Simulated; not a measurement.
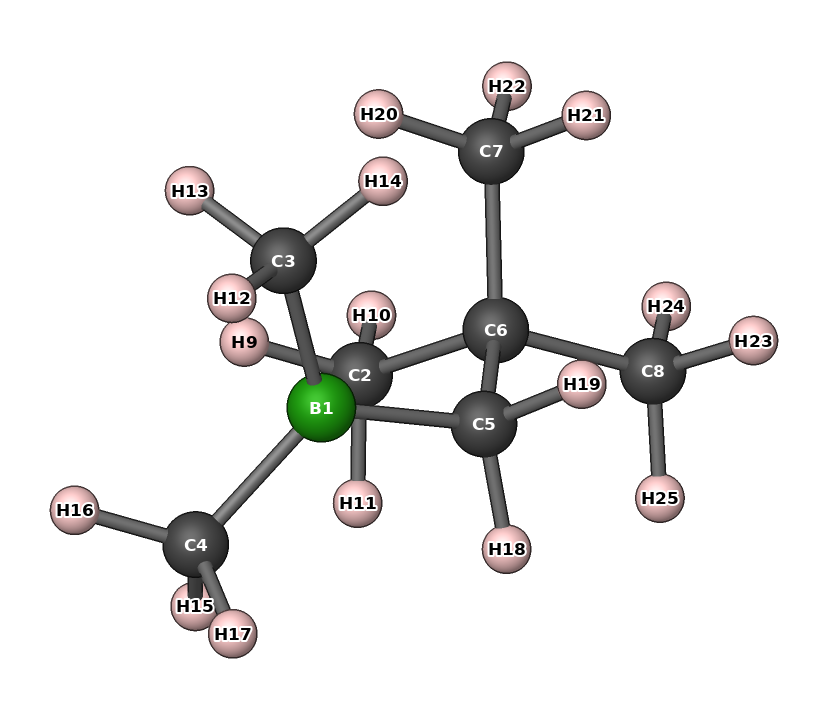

The questions are on Mulliken charges. The computed structure is the end point of a PBE0-D4/def2-TZVP optimisation. No frequency run is at hand to confirm it as a minimum. Properties computed with RKS PBE0-D4/def2-TZVP.

Which atom carries the highest charge (most positive or least negative)?

Answer. H13 (0.15 e).

And the lowest?

Answer. C3 (−0.45 e).

Give the Mulliken charges atom by atom.

```
atom  value (e)
  B1       0.08
  C2      −0.39
  C3      −0.45
  C4      −0.43
  C5      −0.29
  C6       0.06
  C7      −0.37
  C8      −0.35
  H9       0.13
 H10       0.12
 H11       0.12
 H12       0.14
 H13       0.15
 H14       0.13
 H15       0.14
 H16       0.13
 H17       0.14
 H18       0.11
 H19       0.11
 H20       0.12
 H21       0.12
 H22       0.12
 H23       0.12
 H24       0.12
 H25       0.12
```

Mulliken values depend strongly on the basis set and can even reverse the polarity of a bond.

Run time: the PBE0-D4/def2-TZVP run behind this (25 atoms in its input) took 74 s on one NVIDIA H100 GPU, with 4 threads of AMD EPYC 7R13. The host and GPU were shared, so the time is rough. The program was a development build.
